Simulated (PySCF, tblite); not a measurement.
# C8H8O2: Lewis adducts, NMR shifts, part 2 of 4

tblite 0.8.0 and PySCF 2.14.0. Atoms count from 0.

## 8. Optimising the geometry at PBE0-D3(BJ)/ma-def2-SVP

This step treats C8H9O2−, `Cc1ccccc1[C@@H]([O-])O`.

Job settings and geometry (Å):

```
{"job": {"xc": "PBE0", "basis": "ma-def2-SVP", "d3": "d3bj", "grid": 1, "kind": "geom"}, "charge": -1, "multiplicity": 1}
C     -1.820186    -1.063702    -0.536046
C     -0.394380    -0.719662    -0.238514
C      0.564657    -1.709855    -0.089811
C      1.881936    -1.395009     0.202327
C      2.243518    -0.069224     0.356526
C      1.290109     0.925084     0.214509
C     -0.028850     0.623704    -0.089404
C     -1.123158     1.717732    -0.181187
O     -2.071216     1.581686     0.685398
O     -0.455191     3.032610    -0.089434
H     -2.033945    -0.917502    -1.596587
H     -2.051250    -2.094738    -0.267827
H     -2.440690    -0.362953     0.028491
H      0.277575    -2.750368    -0.203492
H      2.619288    -2.182707     0.312351
H      3.271252     0.189526     0.587813
H      1.566537     1.963405     0.333336
H     -0.773975     3.361794     0.758736
H     -1.453687     1.703336    -1.278463
```

The log of the run:

```text
step   0  E = -459.91122114  max force = 0.011481
step   1  E = -459.91393988  max force = 0.002468
step   2  E = -459.91402900  max force = 0.001147
step   3  E = -459.91408625  max force = 0.000698
step   4  E = -459.91411172  max force = 0.000671
step   5  E = -459.91412336  max force = 0.000584
step   6  E = -459.91412499  max force = 0.000205
optimisation converged
```

Run time: 1.8 min. Hardware: 1 thread of Intel Xeon 6975P-C, shared host; peak memory 1 GiB.

Relaxation path:

```
step  energy from step 0 (eV)  largest force component (eV/Å)
   0                   0.0000                          0.5904
   1                  -0.0740                          0.1269
   2                  -0.0764                          0.0590
   3                  -0.0780                          0.0359
   4                  -0.0787                          0.0345
   5                  -0.0790                          0.0300
   6                  -0.0790                          0.0105
```

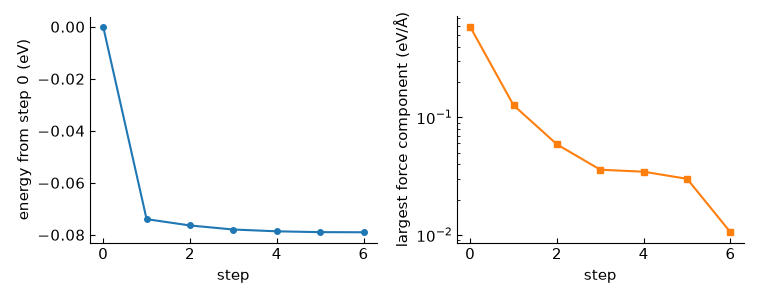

Energy and largest force along the relaxation.

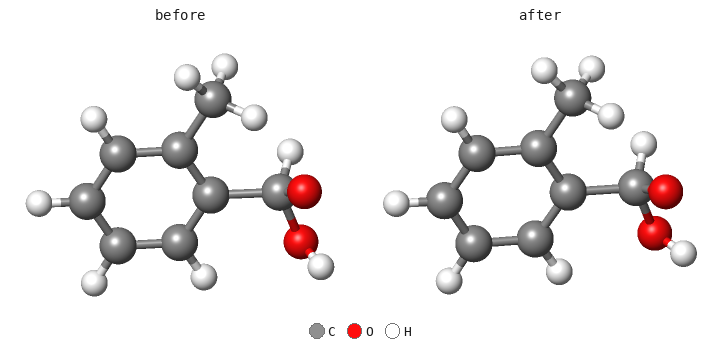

Before and after, at one scale.

Distances of close pairs at the start and the end, largest changes first:

```
  bond  before (Å)  after (Å)  change (Å)
 C7–O8       1.292      1.309      +0.018
 C1–C6       1.400      1.413      +0.013
 C1–C2       1.386      1.399      +0.012
 C4–C5       1.385      1.397      +0.012
C0–H10       1.092      1.104      +0.012
 C2–C3       1.386      1.397      +0.012
C5–H16       1.081      1.093      +0.012
C0–H11       1.090      1.102      +0.011
```

The end geometry stands in the next job.

```
                         at the end point                value
  point group (found at 0.08 Å tolerance)                   C1
rotational constants (GHz, main isotopes)  2.158, 1.161, 0.798
```

## 9. Single point (C8H9O2−): wB97X-D3(BJ)/ma-def2-SVP

Geometry: PBE0-D3(BJ)/ma-def2-SVP.

Job settings and geometry (Å):

```
{"job": {"kind": "sp", "xc": "wB97X", "basis": "ma-def2-SVP", "d3": "d3bj", "grid": 2}, "charge": -1, "multiplicity": 1}
C     -1.860049    -1.044110    -0.462587
C     -0.425036    -0.716409    -0.168761
C      0.504256    -1.734787     0.068613
C      1.839623    -1.452355     0.368607
C      2.255948    -0.123925     0.426758
C      1.337334     0.900294     0.182963
C     -0.001090     0.630080    -0.109431
C     -1.039301     1.750965    -0.326210
O     -1.987139     1.769441     0.577004
O     -0.320648     3.029912    -0.382302
H     -2.134988    -0.730740    -1.484612
H     -2.055482    -2.123934    -0.366201
H     -2.506125    -0.459050     0.211102
H      0.169022    -2.777358     0.025202
H      2.545922    -2.267531     0.554635
H      3.298405     0.117538     0.659811
H      1.638838     1.950067     0.211636
H     -0.790916     3.484892     0.328566
H     -1.400518     1.616244    -1.396654
```

The log of the run:

```text
coarse grid: 16440 points
cycle   1  E = -460.2994762489  dE =  1.941e+00  |g| = 1.024e+00  |ddm| = 1.024e+01
cycle   2  E = -460.2117175093  dE =  8.776e-02  |g| = 1.294e+00  |ddm| = 1.160e+02
cycle   3  E = -460.5286288149  dE = -3.169e-01  |g| = 1.410e-01  |ddm| = 1.095e+02
cycle   4  E = -460.5317895617  dE = -3.161e-03  |g| = 7.561e-02  |ddm| = 2.023e+00
cycle   5  E = -460.5329269212  dE = -1.137e-03  |g| = 1.306e-02  |ddm| = 1.168e+00
cycle   6  E = -460.5329717636  dE = -4.484e-05  |g| = 3.777e-03  |ddm| = 5.166e-01
cycle   7  E = -460.5329771938  dE = -5.430e-06  |g| = 9.699e-04  |ddm| = 1.476e-01
final grid: 160432 points
cycle   8  E = -460.6078607259  dE = -3.057e-05  |g| = 6.483e-03  |ddm| = 1.768e-01
cycle   9  E = -460.6078598836  dE =  8.423e-07  |g| = 7.157e-03  |ddm| = 9.626e-02
cycle  10  E = -460.6078691314  dE = -9.248e-06  |g| = 4.298e-04  |ddm| = 5.917e-02
cycle  11  E = -460.6078691791  dE = -4.774e-08  |g| = 3.137e-04  |ddm| = 6.878e-03
cycle  12  E = -460.6078692056  dE = -2.653e-08  |g| = 8.400e-05  |ddm| = 4.132e-03
cycle  13  E = -460.6078692085  dE = -2.824e-09  |g| = 2.840e-05  |ddm| = 1.813e-03
converged SCF energy = -460.6078692085
```

Wall time 14 s (1 thread of Intel Xeon 6975P-C, shared host); peak memory 1.1 GiB.

## 10. Single point (C₈H₉O₂−): wB97X-D3(BJ)/ma-def2-SVP in dichloromethane

Geometry: PBE0-D3(BJ)/ma-def2-SVP.

The job, as its differences from that of step 9:

```diff
@@ -1,2 +1,2 @@
-{"job": {"kind": "sp", "xc": "wB97X", "basis": "ma-def2-SVP", "d3": "d3bj", "grid": 2}, "charge": -1, "multiplicity": 1}
+{"job": {"kind": "sp", "xc": "wB97X", "basis": "ma-def2-SVP", "d3": "d3bj", "grid": 2, "solvent": "dichloromethane"}, "charge": -1, "multiplicity": 1}
 C     -1.860049    -1.044110    -0.462587
```

The log of the run:

```text
final grid: 160432 points
cycle   1  E = -460.6935259315  dE = -3.745e-03  |g| = 4.423e-02  |ddm| = 4.211e+00
cycle   2  E = -460.6938758933  dE = -3.500e-04  |g| = 3.859e-02  |ddm| = 7.989e-01
cycle   3  E = -460.6942248987  dE = -3.490e-04  |g| = 7.682e-03  |ddm| = 1.610e-01
cycle   4  E = -460.6942527578  dE = -2.786e-05  |g| = 4.268e-03  |ddm| = 1.372e-01
cycle   5  E = -460.6942592177  dE = -6.460e-06  |g| = 9.419e-04  |ddm| = 5.277e-02
cycle   6  E = -460.6942596506  dE = -4.329e-07  |g| = 3.483e-04  |ddm| = 1.088e-02
cycle   7  E = -460.6942597241  dE = -7.357e-08  |g| = 8.803e-05  |ddm| = 7.849e-03
cycle   8  E = -460.6942597327  dE = -8.542e-09  |g| = 3.135e-05  |ddm| = 2.436e-03
converged SCF energy = -460.6942597327
```

It took 14 s on 1 thread of Intel Xeon 6975P-C, shared host; peak memory 1.4 GiB.

## 11. Single point (C₈H₈O₂): wB97X-D3(BJ)/ma-def2-SVP in dichloromethane

Geometry: PBE0-D3(BJ)/ma-def2-SVP.

Job settings and geometry (Å):

```
{"job": {"kind": "sp", "xc": "wB97X", "basis": "ma-def2-SVP", "d3": "d3bj", "grid": 2, "solvent": "dichloromethane"}, "charge": 0, "multiplicity": 1}
C     -1.869876    -1.111900    -0.365791
C     -0.444427    -0.707816    -0.134043
C      0.542209    -1.701626    -0.104569
C      1.886288    -1.404412     0.102192
C      2.287088    -0.082714     0.289170
C      1.330238     0.923371     0.267402
C     -0.026480     0.630226     0.058349
C     -1.005877     1.745236     0.045004
O     -2.195705     1.641416    -0.141040
O     -0.441406     2.946451     0.269217
H     -2.279551    -0.644819    -1.273087
H     -1.940814    -2.203568    -0.465686
H     -2.523379    -0.785629     0.455638
H      0.238953    -2.741624    -0.249245
H      2.623730    -2.210765     0.117464
H      3.338326     0.163379     0.451925
H      1.625090     1.962779     0.412837
H     -1.159732     3.594583     0.238513
```

The log of the run:

```text
final grid: 155056 points
cycle   1  E = -460.0113794618  dE = -6.794e-04  |g| = 2.033e-02  |ddm| = 9.172e-01
cycle   2  E = -460.0114170119  dE = -3.755e-05  |g| = 1.990e-02  |ddm| = 2.215e-01
cycle   3  E = -460.0114905006  dE = -7.349e-05  |g| = 4.004e-03  |ddm| = 4.008e-02
cycle   4  E = -460.0114953115  dE = -4.811e-06  |g| = 1.460e-03  |ddm| = 3.308e-02
cycle   5  E = -460.0114962373  dE = -9.258e-07  |g| = 4.127e-04  |ddm| = 1.442e-02
cycle   6  E = -460.0114963064  dE = -6.911e-08  |g| = 1.411e-04  |ddm| = 2.430e-03
cycle   7  E = -460.0114963189  dE = -1.255e-08  |g| = 5.214e-05  |ddm| = 1.227e-03
cycle   8  E = -460.0114963210  dE = -2.057e-09  |g| = 1.859e-05  |ddm| = 5.115e-04
converged SCF energy = -460.0114963210
```

It took 13 s on 1 thread of Intel Xeon 6975P-C, shared host; peak memory 1.3 GiB.

## 12. Relaxing the molecule with GFN2-xTB

This step treats C₉H₁₁O₂−, `Cc1ccccc1[C@](C)([O-])O`.

Job settings and geometry (Å):

```
{"job": {"kind": "relax", "xc": "GFN2-xTB", "basis": "xTB"}, "charge": -1, "multiplicity": 1}
C     -1.853600    -1.118000    -0.371100
C     -0.455200    -0.699200    -0.157100
C      0.559700    -1.709200    -0.101400
C      1.883800    -1.389800     0.081600
C      2.283900    -0.086600     0.300500
C      1.319200     0.921600     0.258600
C     -0.026100     0.636100     0.047300
C     -0.994400     1.754300     0.050000
O     -2.186700     1.634600    -0.142300
O     -0.450800     2.943800     0.274500
H     -2.286500    -0.648800    -1.280000
H     -1.949300    -2.210300    -0.465800
H     -2.534600    -0.783300     0.472200
H      0.246400    -2.743500    -0.258100
H      2.616300    -2.193800     0.118000
H      3.332000     0.165300     0.472900
H      1.626300     1.969000     0.415800
H     -1.163300     3.583200     0.235000
C     -1.240800     1.367800     1.519300
H     -2.283400     1.570300     1.810500
H     -1.040800     0.292000     1.669100
H     -0.569200     1.954300     2.173300
```

The log of the run:

```text
step      E/eV     max force
  0    -899.41406   11.319
  1    -901.39146    5.594
  2    -902.11458    2.788
  3    -902.47361    1.211
  4    -902.60778    1.306
  5    -902.75768    1.262
  6    -902.84505    0.612
  7    -902.89297    0.636
  8    -902.92680    0.481
  9    -902.94529    0.464
 10    -902.95898    0.383
 11    -902.97312    0.364
 12    -902.98755    0.422
 13    -903.00276    0.340
 14    -903.01716    0.239
 15    -903.02692    0.185
 16    -903.03393    0.195
 17    -903.04302    0.231
 18    -903.05424    0.250
 19    -903.06557    0.231
 20    -903.07478    0.209
 21    -903.08180    0.244
 22    -903.08769    0.213
 23    -903.09269    0.221
 24    -903.09678    0.194
 25    -903.10054    0.150
 26    -903.10411    0.179
 27    -903.10733    0.204
 28    -903.11159    0.171
 29    -903.11765    0.242
 30    -903.12220    0.205
 31    -903.12708    0.167
 32    -903.13167    0.147
 33    -903.13569    0.170
 34    -903.13956    0.173
 35    -903.14329    0.124
 36    -903.14580    0.258
 37    -903.14871    0.242
 38    -903.15159    0.138
 39    -903.15558    0.094
 40    -903.15708    0.094
 41    -903.15944    0.082
 42    -903.16105    0.083
 43    -903.16291    0.080
 44    -903.16486    0.131
 45    -903.16701    0.117
 46    -903.16907    0.160
 47    -903.17141    0.112
 48    -903.17516    0.212
 49    -903.17937    0.264
 50    -903.18325    0.254
 51    -903.18647    0.168
 52    -903.18928    0.117
 53    -903.19266    0.127
 54    -903.19683    0.212
 55    -903.20101    0.230
 56    -903.20140    0.447
 57    -903.20638    0.172
 58    -903.20850    0.122
 59    -903.21111    0.101
 60    -903.21416    0.176
 61    -903.21650    0.150
 62    -903.21869    0.093
 63    -903.22053    0.078
 64    -903.22255    0.147
 65    -903.22436    0.142
 66    -903.22677    0.092
 67    -903.22906    0.089
 68    -903.23078    0.106
 69    -903.23257    0.105
 70    -903.23447    0.118
 71    -903.23666    0.124
 72    -903.23884    0.120
 73    -903.24093    0.133
 74    -903.24285    0.138
 75    -903.24542    0.135
 76    -903.24871    0.103
 77    -903.25273    0.166
 78    -903.25540    0.133
 79    -903.25854    0.110
 80    -903.26085    0.095
 81    -903.26257    0.104
 82    -903.26370    0.091
 83    -903.26450    0.107
 84    -903.26526    0.054
 85    -903.26593    0.079
 86    -903.26628    0.044
 87    -903.26660    0.039
 88    -903.26690    0.039
 89    -903.26713    0.038
 90    -903.26737    0.030
 91    -903.26758    0.030
 92    -903.26778    0.040
 93    -903.26794    0.035
 94    -903.26806    0.021
 95    -903.26814    0.022
 96    -903.26824    0.027
 97    -903.26834    0.032
 98    -903.26843    0.029
 99    -903.26850    0.028
100    -903.26857    0.021
101    -903.26864    0.021
102    -903.26871    0.018
103    -903.26877    0.021
104    -903.26882    0.024
105    -903.26887    0.022
106    -903.26894    0.023
107    -903.26901    0.018
108    -903.26907    0.017
109    -903.26912    0.016
110    -903.26917    0.015
111    -903.26921    0.015
112    -903.26923    0.009
```

The steps of the relaxation: (not every step is listed)

```
step  energy from step 0 (eV)  largest force (eV/Å)
   0                   0.0000               11.3194
   1                  -1.9774                5.5944
   2                  -2.7005                2.7879
   3                  -3.0596                1.2115
   4                  -3.1937                1.3058
   5                  -3.3436                1.2625
   6                  -3.4310                0.6116
   7                  -3.4789                0.6358
   8                  -3.5127                0.4814
  17                  -3.6290                0.2306
  26                  -3.6901                0.1789
  35                  -3.7292                0.1239
  44                  -3.7508                0.1314
  53                  -3.7786                0.1273
  62                  -3.8046                0.0930
  71                  -3.8226                0.1236
  80                  -3.8468                0.0955
  89                  -3.8531                0.0379
  98                  -3.8544                0.0294
 107                  -3.8550                0.0184
 108                  -3.8550                0.0171
 109                  -3.8551                0.0157
 110                  -3.8551                0.0149
 111                  -3.8552                0.0149
 112                  -3.8552                0.0091
```

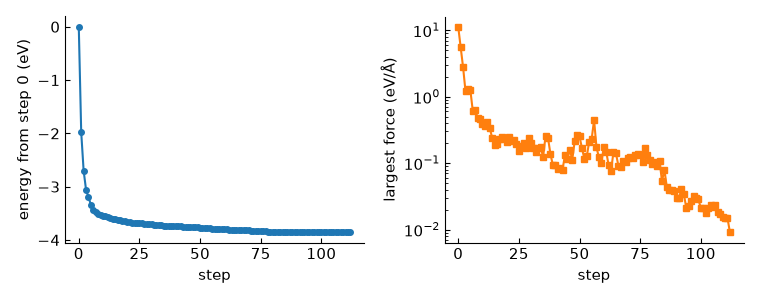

Energy and largest force along the relaxation.

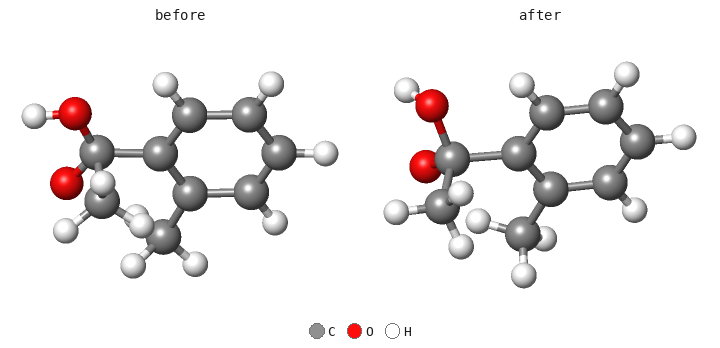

Before and after, at one scale.

Close pairs (by a distance rule), those that changed most:

```
  bond  before (Å)  after (Å)  change (Å)
 C7–O9       1.327      1.493      +0.166
 C6–C7       1.479      1.561      +0.082
 C7–O8       1.214      1.293      +0.080
 C1–C2       1.433      1.390      -0.043
C0–H12       1.134      1.092      -0.042
C7–C18       1.539      1.575      +0.036
 C0–C1       1.475      1.499      +0.023
C5–H16       1.103      1.080      -0.023
```

The end geometry stands in the next job.

## 13. Infrared spectrum with GFN2-xTB

Job settings and geometry (Å):

```
{"job": {"kind": "ir", "xc": "GFN2-xTB", "basis": "xTB"}, "charge": -1, "multiplicity": 1}
C     -1.791814    -1.199530    -0.275458
C     -0.359909    -0.790437    -0.106514
C      0.645355    -1.740987    -0.236277
C      1.979238    -1.408184    -0.084101
C      2.317937    -0.096981     0.197327
C      1.323709     0.857233     0.320723
C     -0.019337     0.537337     0.172861
C     -1.108613     1.646123     0.320884
O     -2.068016     1.613566    -0.545758
O     -0.381568     2.948093     0.246590
H     -2.349975    -0.298080    -0.547177
H     -1.892863    -1.967019    -1.043472
H     -2.191226    -1.595762     0.660509
H      0.373719    -2.766976    -0.463786
H      2.747924    -2.166384    -0.188253
H      3.359122     0.180950     0.318567
H      1.582273     1.884737     0.530500
H     -0.806980     3.370029    -0.507373
C     -1.550211     1.561156     1.830237
H     -2.309292     2.320355     2.007335
H     -1.971201     0.579915     2.036469
H     -0.695267     1.740469     2.479320
```

The log of the run:

```text
mode    cm-1     km/mol
  1      55.5      1.57
  2      93.2      0.42
  3     168.0      0.21
  4     186.3      6.51
  5     226.2     71.46
  6     228.3     19.72
  7     242.0      2.80
  8     281.7      0.71
  9     308.9      5.93
 10     330.2     20.92
 11     382.1      8.82
 12     413.1      0.36
 13     451.6     11.07
 14     480.7      6.83
 15     533.1      2.52
 16     550.8      3.14
 17     587.8     19.76
 18     678.8      6.86
 19     692.6      1.65
 20     756.2     58.45
 21     778.1    171.65
 22     816.3      4.40
 23     872.3     24.15
 24     880.7     50.59
 25     906.8      5.36
 26     920.8      0.35
 27    1006.9     80.35
 28    1016.3     10.39
 29    1022.3     99.67
 30    1043.7     18.33
 31    1090.5     85.21
 32    1100.9     18.83
 33    1113.9     14.78
 34    1172.3      2.93
 35    1183.4      1.06
 36    1237.7      9.00
 37    1267.2      7.49
 38    1324.9      1.70
 39    1328.2    274.54
 40    1335.3     69.25
 41    1385.7     54.97
 42    1434.4      7.18
 43    1462.8     17.20
 44    1473.9      4.60
 45    1481.9      4.34
 46    1489.3      4.59
 47    1497.0      0.91
 48    1581.1      6.58
 49    1594.4     15.69
 50    2916.6    109.00
 51    2962.5     73.41
 52    2986.7     47.54
 53    2998.2     62.93
 54    3000.9     21.72
 55    3010.5    180.56
 56    3011.5    107.53
 57    3017.4     58.08
 58    3026.4    205.72
 59    3086.4     33.18
 60    3565.6      7.61
ZPE 454.872  H(298)-E 486.529  G(298)-E 361.876 kJ/mol  S 418.09 J/(mol K)
```

The strongest bands and the atoms that carry them (share of the mass-weighted mode):

```
cm⁻¹  km/mol                                 atoms
 778   171.7                      C7 33 %, O9 13 %
1022    99.7  H19 24 %, C7 14 %, C18 12 %, C6 12 %
1090    85.2                      C6 21 %, C7 18 %
1328   274.5            C7 35 %, O8 16 %, H17 11 %
2917   109.0                              H10 91 %
3010   180.6                    H15 49 %, H13 37 %
3012   107.5                              H19 86 %
3026   205.7          H14 42 %, H15 33 %, H13 16 %
```

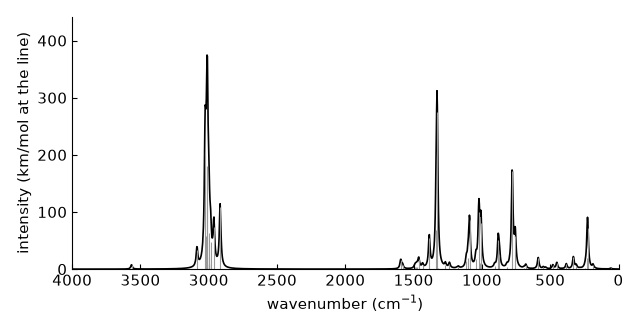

The infrared spectrum from these modes, unscaled. Lines are broadened to a width of 14 cm⁻¹ (Lorentzian).

## 14. Relaxing the molecule at PBE0-D3(BJ)/ma-def2-SVP

This step treats C9H11O2−, `Cc1ccccc1[C@](C)([O-])O`.

The job, as its differences from that of step 13:

```diff
@@ -1,2 +1,2 @@
-{"job": {"kind": "ir", "xc": "GFN2-xTB", "basis": "xTB"}, "charge": -1, "multiplicity": 1}
+{"job": {"xc": "PBE0", "basis": "ma-def2-SVP", "d3": "d3bj", "grid": 1, "kind": "geom"}, "charge": -1, "multiplicity": 1}
 C     -1.791814    -1.199530    -0.275458
```

The log of the run:

```text
step   0  E = -499.15633279  max force = 0.016384
step   1  E = -499.16002021  max force = 0.003780
step   2  E = -499.16014593  max force = 0.000678
step   3  E = -499.16020197  max force = 0.000813
step   4  E = -499.16022577  max force = 0.001056
step   5  E = -499.16022420  max force = 0.000221
optimisation converged
```

It took 2.2 min on 1 thread of Intel Xeon 6975P-C, shared host; peak memory 1.6 GiB.

Relaxation path:

```
step  energy from step 0 (eV)  largest force component (eV/Å)
   0                   0.0000                          0.8425
   1                  -0.1003                          0.1944
   2                  -0.1038                          0.0349
   3                  -0.1053                          0.0418
   4                  -0.1059                          0.0543
   5                  -0.1059                          0.0114
```

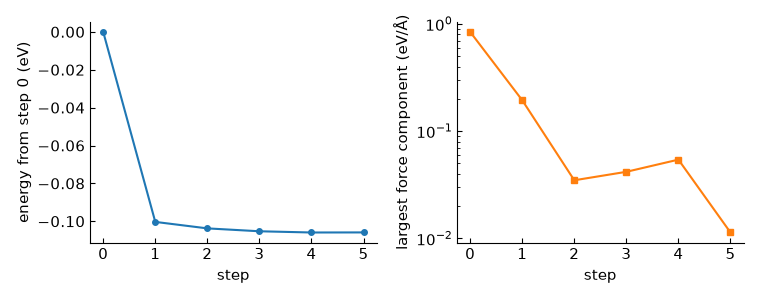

Energy and force, step by step.

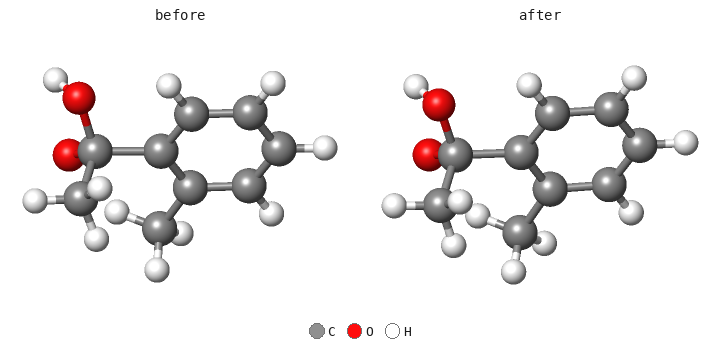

The geometry before (left) and after (right).

Distances of close pairs at the start and the end, largest changes first:

```
   bond  before (Å)  after (Å)  change (Å)
 C7–C18       1.575      1.550      -0.024
  C7–O8       1.293      1.312      +0.019
  C1–C6       1.399      1.414      +0.015
C18–H21       1.088      1.103      +0.015
  C7–O9       1.493      1.478      -0.015
C18–H20       1.087      1.101      +0.013
C18–H19       1.088      1.101      +0.013
 C0–H12       1.092      1.104      +0.012
```

The end geometry stands in the next job.

```
                         at the end point                value
  point group (found at 0.08 Å tolerance)                   C1
rotational constants (GHz, main isotopes)  1.813, 0.948, 0.714
```

## 15. Single point (C9H11O2−): wB97X-D3(BJ)/ma-def2-SVP

Geometry: PBE0-D3(BJ)/ma-def2-SVP.

Job settings and geometry (Å):

```
{"job": {"kind": "sp", "xc": "wB97X", "basis": "ma-def2-SVP", "d3": "d3bj", "grid": 2}, "charge": -1, "multiplicity": 1}
C     -1.788095    -1.205549    -0.202893
C     -0.351159    -0.771798    -0.108607
C      0.662712    -1.713546    -0.332157
C      2.014798    -1.378655    -0.258457
C      2.367305    -0.065088     0.044322
C      1.367402     0.883149     0.265521
C      0.006621     0.562906     0.192703
C     -1.081713     1.659760     0.425173
O     -2.004831     1.683365    -0.507539
O     -0.368223     2.954136     0.462057
H     -2.385944    -0.358903    -0.580672
H     -1.890877    -2.091020    -0.850512
H     -2.184094    -1.476815     0.791626
H      0.375805    -2.741792    -0.580122
H      2.782187    -2.136801    -0.443232
H      3.421359     0.225502     0.102815
H      1.621666     1.920994     0.489380
H     -0.790914     3.359613    -0.305873
C     -1.628313     1.493393     1.866515
H     -2.371368     2.290509     2.024465
H     -2.130864     0.520184     1.976328
H     -0.836455     1.576735     2.630285
```

The log of the run:

```text
coarse grid: 18768 points
cycle   1  E = -499.6029728983  dE =  2.061e+00  |g| = 1.042e+00  |ddm| = 1.109e+01
cycle   2  E = -499.5282017103  dE =  7.477e-02  |g| = 1.286e+00  |ddm| = 1.274e+02
cycle   3  E = -499.8404811200  dE = -3.123e-01  |g| = 1.400e-01  |ddm| = 1.205e+02
cycle   4  E = -499.8436256487  dE = -3.145e-03  |g| = 7.502e-02  |ddm| = 1.672e+00
cycle   5  E = -499.8447474268  dE = -1.122e-03  |g| = 1.512e-02  |ddm| = 1.437e+00
cycle   6  E = -499.8448024917  dE = -5.506e-05  |g| = 3.757e-03  |ddm| = 4.331e-01
cycle   7  E = -499.8448079432  dE = -5.451e-06  |g| = 8.879e-04  |ddm| = 1.584e-01
final grid: 182384 points
cycle   8  E = -499.9247723301  dE = -3.721e-05  |g| = 6.649e-03  |ddm| = 2.478e-01
cycle   9  E = -499.9247715922  dE =  7.379e-07  |g| = 7.303e-03  |ddm| = 1.083e-01
cycle  10  E = -499.9247812524  dE = -9.660e-06  |g| = 4.367e-04  |ddm| = 5.988e-02
cycle  11  E = -499.9247813001  dE = -4.770e-08  |g| = 3.177e-04  |ddm| = 6.244e-03
cycle  12  E = -499.9247813251  dE = -2.500e-08  |g| = 8.463e-05  |ddm| = 4.416e-03
cycle  13  E = -499.9247813273  dE = -2.265e-09  |g| = 2.501e-05  |ddm| = 1.517e-03
converged SCF energy = -499.9247813273
```

Run time: 20 s. Hardware: 1 thread of Intel Xeon 6975P-C, shared host; peak memory 1.2 GiB.

(Continued in part 3 of 4.)
